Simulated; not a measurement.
## Ni: single-point calculation

- system: Ni (Fd-3m, 2 atoms in the cell)
- method: DFT, RPBE, all-electron LAPW, Ueff = 3 eV on Ni d

The run did not end well. Figures and captions count atoms from 1; the log counts them from 0 in places.

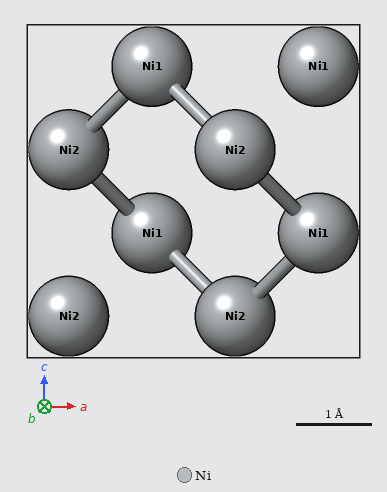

The input geometry (ball-and-stick view of the cell 4 times as large as that of the calculation, set on its symmetry axes, along the b axis; atoms are numbered from 1 in the order of the input). An atom can appear more than once, as a periodic image.

### The input
```yaml
crystal:
  lattice:
    - [0.0, 2.2239548552, 2.2239548552]
    - [2.2239548552, 0.0, 2.2239548552]
    - [2.2239548552, 2.2239548552, 0.0]
  atoms:
    - { symbol: Ni, position: [-0.125, -0.125, -0.125], spin: 1.0 }
    - { symbol: Ni, position: [0.125, 0.125, 0.125], spin: 1.0 }
magnetization:
  spin_polarized: true
kpoints:
  mp_grid: { grid: [14, 14, 14] }
scf:
  occupations: { method: fermi_dirac, width: 0.08 }
hamiltonian:
  xc: rpbe
  pseudopotentials: { kind: all_electron, lapw: { basis_error: 0.001 } }
  hubbard: { sites: [{ species: Ni, l: d, u_eff: 3.0 }], double_counting: fll }
output:
  forces: true
  stress: true
  eigenvalues: true
  populations: true
```

Run as:
```bash
dft run input.yaml --threads 1 --pin off --max-ram 3072MiB --backend cpu --events-out ev --progress --plain --runs-dir out
```

### Output
```
Ni: projections on atomic orbitals take those of the free atom 1s2 2s2 2p6 3s2 3p6 3d8 4s2, of charge +0.00 (hamiltonian.pseudopotentials.projection_atoms)
LAPW: plane waves up to 12.108 Å⁻¹, error target 1.0e-3 eV per atom; small_component_spin mean_spin; Ni in spheres of 0.963 Å, 18 of its electrons in bands, Dirac shells [] (how accurate: hamiltonian.pseudopotentials.lapw.basis_error, Limitations)
Engine: dft, aarch64-unknown-linux-gnu
Pseudopotentials: kind: all_electron
Pseudopotential: Ni, LAPW, valence charge 18, lapw/all_electron/scalar/gaussian/Ni, Koelling and Harmon's equation, gaussian nucleus
Functional definition: RPBE
  parameter kappa = 0.804
  parameter beta = 0.06672455060314922
  exchange = rpbe_x(kappa = kappa, mu = beta*pi^2/3)
  correlation = pbe_c(beta = beta)
Crystal: 2 atoms, lattice volume = 21.999 Å³
Basis set: ecut = 558.5431545663964 eV, 645 PW (Γ), exchange–correlation at level 2
Bands: 23, of which v1, the nominal top of the filled ones, is band 18 counted from 1 (17 counted from 0)
Symmetry: 48 space group operations
Space group: Fd-3m (ITA 227), of the structure as read, at distance tolerance 2.8e-5 Å
Magnetic group: BNS 227.128 (UNI 1630), of the structure as read, at distance tolerance 2.8e-5 Å
k-points: 104 of 2744
Non-local potential: Ni, projectors of the file, none
Initial density: superposition of atomic densities (chi_scale 0.1, normalization cell)
Starting moments: Σ|m| = 2 μB on 2 of 2 sites
Initial wavefunctions: plane waves of lowest kinetic energy (no species holds an atomic orbital)
Functional: x = rpbe, c = pbe(β = 0.06672455060314922)
iter 1 solved again at ethr=3.39e-3 eV; its pass at ethr=1.00e-1 eV (dr2=1.22e0 eV) is discarded
SCF iter   1: F=—  HF=-82768.348425 eV  |F-HF|=—  |Δ(HF+E_count)|=         —  Δρ=4.74e-2 (↑2.71e-2 ↓4.74e-2)  dr2=1.22e0  dr2_m=6.27e-2  M=1.401 μB ∫|m|=1.475 μB  β_m=0.30  ethr=3.39e-3  ⟨swp⟩=2.0  Hψ=30656  notcnv=0
preconditioner: auto → Kerker (q_TF=auto, 2.962 Å⁻¹)  [metal: Δε(μ)=0.010 eV  Ē_g=11.432 eV  σ=0.080 eV  W_gap=0.03  n_scr=14 (ndim 8)  ℏωp=35.4 eV  f_vac=0.000  D(μ)=2.35/eV (n_scr^D=26)]
spin=Collinear: Kerker preconditioning applied to the charge; magnetization (m = ρ↑ − ρ↓) channel mixes plain (no charge-response kernel on spin).
SCF iter   2: F=—  HF=-82768.067299 eV  |F-HF|=—  |Δ(HF+E_count)|=   2.81e-1  Δρ=2.30e-2 (↑1.45e-2 ↓2.30e-2)  dr2=3.06e-1  dr2_m=1.22e-2  M=1.544 μB ∫|m|=1.624 μB  β_m=0.30  ethr=3.39e-3  ⟨swp⟩=2.0  Hψ=14356  notcnv=0
SCF iter   3: F=—  HF=-82768.090496 eV  |F-HF|=—  |Δ(HF+E_count)|=   2.32e-2  Δρ=2.09e-2 (↑1.35e-2 ↓2.09e-2)  dr2=2.92e-1  dr2_m=8.80e-3  M=1.504 μB ∫|m|=1.600 μB  β_m=0.30  ethr=8.49e-4  ⟨swp⟩=2.0  Hψ=13485  notcnv=0
iter 4 solved again at ethr=2.51e-5 eV; its pass at ethr=8.11e-4 eV (dr2=9.02e-3 eV) is discarded
SCF iter   4: F=—  HF=-82768.029870 eV  |F-HF|=—  |Δ(HF+E_count)|=   6.06e-2  Δρ=5.83e-3 (↑3.88e-3 ↓5.83e-3)  dr2=9.01e-3  dr2_m=2.47e-3  M=1.549 μB ∫|m|=1.654 μB  β_m=0.30  ethr=2.51e-5  ⟨swp⟩=2.0  Hψ=24108  notcnv=0
SCF iter   5: F=—  HF=-82768.054570 eV  |F-HF|=—  |Δ(HF+E_count)|=         —  Δρ=5.80e-3 (↑3.81e-3 ↓5.80e-3)  dr2=1.71e-2  dr2_m=2.10e-3  M=1.518 μB ∫|m|=1.633 μB  β_m=0.30  ethr=2.50e-5  ⟨swp⟩=2.2  Hψ=13559  notcnv=0
the basis was enlarged: its passes take 149.6 KiB over the memory plan, 2 of 2 planned eigensolver slots
SCF iter   6: F=—  HF=-82768.056498 eV  |F-HF|=—  |Δ(HF+E_count)|=   1.93e-3  Δρ=2.54e-3 (↑2.54e-3 ↓1.98e-3)  dr2=4.91e-4  dr2_m=7.78e-4  M=1.532 μB ∫|m|=1.654 μB  β_m=1.00  ethr=2.50e-5  ⟨swp⟩=2.1  Hψ=13494  notcnv=0
SCF iter   7: F=—  HF=-82768.062151 eV  |F-HF|=—  |Δ(HF+E_count)|=   5.65e-3  Δρ=8.55e-4 (↑8.55e-4 ↓5.85e-4)  dr2=2.51e-4  dr2_m=3.01e-5  M=1.524 μB ∫|m|=1.667 μB  β_m=1.00  ethr=1.36e-6  ⟨swp⟩=3.0  Hψ=15358  notcnv=0
SCF iter   8: F=—  HF=-82768.063897 eV  |F-HF|=—  |Δ(HF+E_count)|=   1.75e-3  Δρ=2.29e-4 (↑1.80e-4 ↓2.29e-4)  dr2=8.75e-6  dr2_m=4.23e-6  M=1.524 μB ∫|m|=1.673 μB  β_m=1.00  ethr=6.98e-7  ⟨swp⟩=2.9  Hψ=13953  notcnv=0
SCF iter   9: F=—  HF=-82768.064684 eV  |F-HF|=—  |Δ(HF+E_count)|=   7.87e-4  Δρ=1.76e-4 (↑1.17e-4 ↓1.76e-4)  dr2=1.70e-5  dr2_m=7.68e-7  M=1.522 μB ∫|m|=1.672 μB  β_m=0.30  ethr=2.43e-8  ⟨swp⟩=3.0  Hψ=15661  notcnv=0
SCF iter  10: F=—  HF=-82768.065071 eV  |F-HF|=—  |Δ(HF+E_count)|=   3.87e-4  Δρ=8.08e-5 (↑4.09e-5 ↓8.08e-5)  dr2=5.16e-7  dr2_m=5.60e-7  M=1.522 μB ∫|m|=1.672 μB  β_m=0.30  ethr=2.43e-8  ⟨swp⟩=3.0  Hψ=14456  notcnv=0
Mixer restart at iter 10: flushing history
spin-set hold released at iteration 10 (site moments contracting): the magnetisation degrees of freedom join the quasi-Newton model from the next iteration; the mixer history was flushed
SCF iter  11: F=—  HF=-82768.065276 eV  |F-HF|=—  |Δ(HF+E_count)|=   2.05e-4  Δρ=1.02e-4 (↑3.97e-5 ↓1.02e-4)  dr2=1.13e-6  dr2_m=7.84e-7  M=1.522 μB ∫|m|=1.672 μB  β_m=0.65  ethr=1.43e-9  ⟨swp⟩=2.6  Hψ=14261  notcnv=0
SCF iter  12: F=—  HF=-82768.065526 eV  |F-HF|=—  |Δ(HF+E_count)|=   2.51e-4  Δρ=6.97e-5 (↑2.95e-5 ↓6.97e-5)  dr2=3.45e-7  dr2_m=3.10e-7  M=1.521 μB ∫|m|=1.670 μB  β_m=0.82  ethr=1.43e-9  ⟨swp⟩=3.0  Hψ=15923  notcnv=0
SCF iter  13: F=—  HF=-82768.065545 eV  |F-HF|=—  |Δ(HF+E_count)|=   1.83e-5  Δρ=1.24e-4 (↑5.44e-5 ↓1.24e-4)  dr2=6.10e-6  dr2_m=3.65e-7  M=1.520 μB ∫|m|=1.669 μB  β_m=0.74  ethr=9.58e-10  ⟨swp⟩=3.0  Hψ=15910  notcnv=0  recentre
SCF iter  14: F=—  HF=-82768.065546 eV  |F-HF|=—  |Δ(HF+E_count)|=   1.59e-6  Δρ=3.75e-5 (↑1.73e-5 ↓3.75e-5)  dr2=1.73e-7  dr2_m=7.06e-8  M=1.521 μB ∫|m|=1.670 μB  β_m=0.87  ethr=9.58e-10  ⟨swp⟩=3.0  Hψ=16085  notcnv=0
SCF iter  15: F=—  HF=-82768.065547 eV  |F-HF|=—  |Δ(HF+E_count)|=   9.26e-7  Δρ=1.47e-5 (↑6.22e-6 ↓1.47e-5)  dr2=2.49e-8  dr2_m=1.16e-8  M=1.521 μB ∫|m|=1.670 μB  β_m=0.94  ethr=4.80e-10  ⟨swp⟩=2.6  Hψ=14497  notcnv=0
SCF iter  16: F=-82768.065547 eV  HF=-82768.065547 eV  |F-HF|=5.18e-9  |Δ(HF+E_count)|=   1.48e-7  Δρ=9.10e-7 (↑9.10e-7 ↓8.25e-7)  dr2=2.23e-10  dr2_m=3.90e-11  M=1.521 μB ∫|m|=1.670 μB  ethr=6.91e-11  ⟨swp⟩=3.0  Hψ=15017  notcnv=0
SCF 1 converged in 16 iterations: F = -82768.065547 eV  dr2 = 2.23e-10
Symmetry: 16 space group operations
k-points: 244 of 2744
Initial density: read from a saved state, or passed on in memory by an earlier SCF of this step, an earlier step, the calling program or the single point that the run made first
Starting moments: Σ|m| = 2 μB on 2 of 2 sites; this step starts from the density that it was given
SCF iter   1: F=—  HF=-82766.796032 eV  |F-HF|=—  |Δ(HF+E_count)|=         —  Δρ=1.99e-2 (↑1.79e-3 ↓1.99e-2)  dr2=3.33e-2  dr2_m=2.09e-2  M=1.592 μB ∫|m|=1.779 μB  ethr=2.78e-6  ⟨swp⟩=5.1  Hψ=73626  notcnv=0
the basis was enlarged: its passes take 149.6 KiB over the memory plan, 2 of 2 planned eigensolver slots
preconditioner: auto → Kerker (q_TF=auto, 2.962 Å⁻¹)  [metal: Δε(μ)=0.002 eV  Ē_g=11.022 eV  σ=0.080 eV  W_gap=0.00  n_scr=14 (ndim 8)  ℏωp=35.4 eV  f_vac=0.000  D(μ)=1.65/eV (n_scr^D=14)]
spin=Collinear: Kerker preconditioning applied to the charge; magnetization (m = ρ↑ − ρ↓) channel mixes plain (no charge-response kernel on spin).
SCF iter   2: F=—  HF=-82768.062113 eV  |F-HF|=—  |Δ(HF+E_count)|=         —  Δρ=9.50e-4 (↑5.03e-4 ↓9.50e-4)  dr2=3.03e-4  dr2_m=3.40e-5  M=1.521 μB ∫|m|=1.672 μB  ethr=2.78e-6  ⟨swp⟩=3.1  Hψ=37635  notcnv=0
the basis was enlarged: its passes take 1.5 MiB over the memory plan, 2 of 2 planned eigensolver slots
iter 3 solved again at ethr=1.09e-10 eV; its pass at ethr=8.41e-7 eV (dr2=3.91e-8 eV) is discarded
SCF iter   3: F=—  HF=-82768.065601 eV  |F-HF|=—  |Δ(HF+E_count)|=   3.49e-3  Δρ=2.14e-5 (↑1.35e-5 ↓2.14e-5)  dr2=3.95e-8  dr2_m=4.48e-8  M=1.521 μB ∫|m|=1.670 μB  ethr=1.09e-10  ⟨swp⟩=3.4  Hψ=69037  notcnv=0
```

### Outcome

| quantity | value |
| --- | --- |
| outcome | stopped at the time limit |
| space group (tolerance 0.01 Å) | Fd-3m (227) |
| hardware | 1 thread of Arm Neoverse V1, 112 GiB of memory available, shared host |
| wall time | 7.1 min |
| peak memory | 2.2 GiB |

### Diagnosis

Settings chosen away from the usual ones: hamiltonian.xc = "rpbe", hamiltonian.hubbard = {"sites": [{"species": "Ni", "l": "d", "u_eff": 3.0}], "double_counting": "fll"}. The run was cut off by its time limit, so the output is incomplete.
